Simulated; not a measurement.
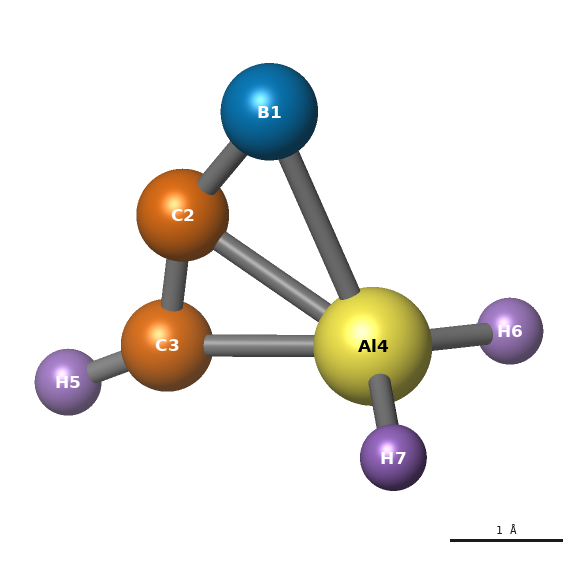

State: charge −1, singlet. The computed structure is the end point of a PBE-D4/def2-SVPD optimisation. No frequency run is at hand to confirm it as a minimum.

Question: Describe the coordination of atom 3.

Answer: C3 has 3 neighbours (C2 at 1.34, Al4 at 2.03, H5 at 1.11 Å); the arrangement is T-shaped.

Question: Which bond is the longest?

Answer: B1–Al4, 2.388 Å.

Question: What is the dihedral angle B1–C2–Al4–C3?

Answer: 180° in size, that is anti.

Time and hardware: a run of the calculation behind this (7 atoms in its input) took 17 s (wall time) on 2 threads of Arm Neoverse V2. The host was shared with other jobs. The program was a development build.
